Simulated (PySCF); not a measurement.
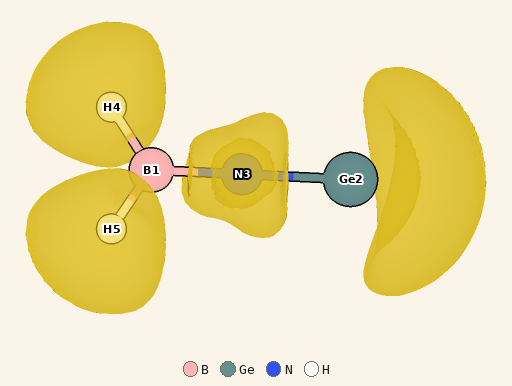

The picture shows: BGeH₂N (SMILES B[N+]#[Ge-]). Isosurface of the electron localisation function at 0.75 (yellow), seen at a tilt. Core shells and regions of very low density are left out.

Geometry: PBE0-D4/def2-SVP.

Method: Gaussian-basis quantum chemistry of an isolated molecule with PySCF, energy and nuclear gradient, functional PBE0 in PySCF.

The calculation's input:

```
from pyscf import gto, dft

mol = gto.Mole()
mol.atom = '''
B     -0.185175    -0.221776    -0.573685
Ge     0.448558     2.146135     1.268535
N      0.104390     0.856051     0.263304
H      0.393853    -1.281948    -0.432559
H     -1.019395    -0.110859    -1.451738
'''
mol.basis = 'def2-tzvpd'
mol.verbose = 3
mol.max_memory = 3720
mol.build()

mf = dft.RKS(mol)
mf.xc = 'pbe0'
mf = mf.density_fit(auxbasis='def2-universal-jkfit')
mf.grids.level = 3
mf.max_cycle = 100
mf.conv_tol = 1e-09
mf.kernel()
if not mf.converged:
    mf = mf.newton().run(mf.mo_coeff, mf.mo_occ)

e_final = mf.e_tot
print('Final energy', e_final)
grad = mf.nuc_grad_method().kernel()
dip = mf.dip_moment()
pop, q = mf.mulliken_pop()
```

Run with:

```sh
OMP_NUM_THREADS=2 python input.py
```

Q: Describe the localisation domains.

A: The surface consists of two regions around hydrogen nuclei, one region on N in which the atom's valence shell and bonds are merged and one lobe on Ge, pointing away from the bonds (lone pairs).

Values along some short contacts:
B–N (1.40 Å): the ELF peaks at about 0.90 between the atoms; a short, strongly polar bond. Ge–N (1.67 Å): the ELF peaks at about 0.85 in the valence shell of N, 0.6 Å from its nucleus, and is about 0.30 at the midpoint.

Run time: the PySCF run behind this (5 atoms in its input) took 11 s of wall time on 2 threads of Arm Neoverse V1. The host was shared with other jobs, which can slow a run.
